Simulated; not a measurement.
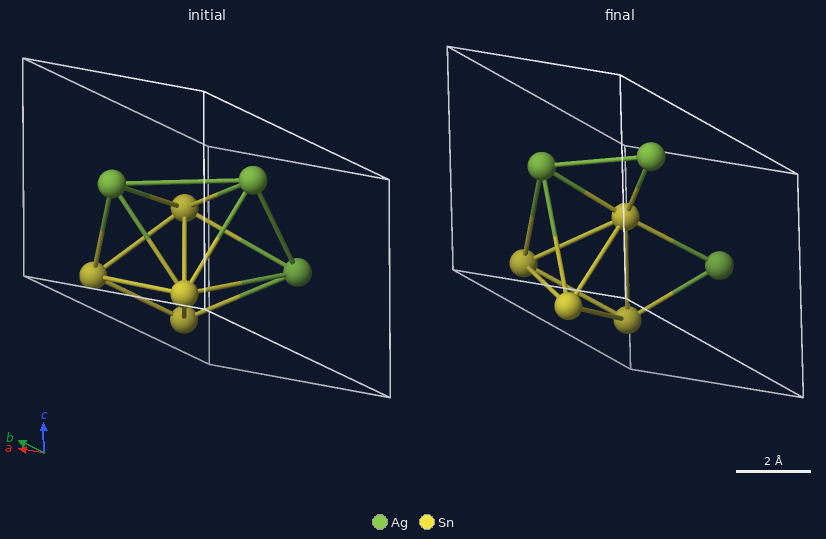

The structure of crystalline AgSn2 (built on the cubic Laves (C15)_227 type) (coarse preliminary run) before (left) and after (right) a relaxation, at one scale.

The picture is a ball-and-stick view of the cell of the calculation, reduced to other axes, seen from a free direction. Lengths and directions refer to the drawn axes.

Level of theory: DFT PBE, scalar-relativistic, plane waves, PAW. (plane-wave cutoff 420 eV; k-point mesh 6 × 6 × 6; occupations gaussian; smearing width 0.1 eV; no spin polarisation; cell and atoms relaxed; force threshold 0.015 eV/Å; at most 120 steps)

### Summarise the run.

The run was cut off at its time limit before the relaxation converged, so the last structure is only a point on the way. The energy falls by 267 meV per atom in 10 geometry steps. The largest force component goes from 0.46 to 0.19 eV/Å. Pressure: 0.10 GPa at the start and −0.27 GPa at the end. The atom that moves furthest relative to the cell is a Sn atom (1.20 Å roughly along [0 3 −2]). By element the largest moves are Sn 1.20 Å, Ag 0.75 Å. The drawn cell changes as follows: a 6.095 → 5.789 Å (−5.0 %), b 6.119 → 6.090 Å (−0.5 %), c 6.134 → 6.376 Å (+3.9 %), α 60.9° → 55.5°, β 89.6° → 91.1°, γ 60.2° → 61.9°; the volume changes by −8.9 %. Among the contacts that change: Sn–Sn 5.355 → 3.361 Å, Sn–Sn 5.322 → 3.380 Å, Sn–Sn 5.311 → 3.396 Å, Ag–Sn 3.596 → 4.971 Å. Among the angles between lasting bonds that change: Sn–Sn–Sn 121.3° → 60.4°, Sn–Sn–Sn 177.2° → 119.8°, Sn–Sn–Sn 120.9° → 164.6°. The space group stays P1 (No. 1).

Time and hardware: the PBE cell relaxation behind this (6 atoms in its input) was stopped at its time limit after 15 min of wall time on one thread of Intel Xeon Platinum 8488C (Sapphire Rapids), with a peak memory of 0.97 GiB. Launch command: `dft run input.yaml --threads 1 --pin off --max-ram 2560MiB --backend cpu --events-out ev --progress --plain --runs-dir out`. The host was shared, so the time is rough. The program was a development build.
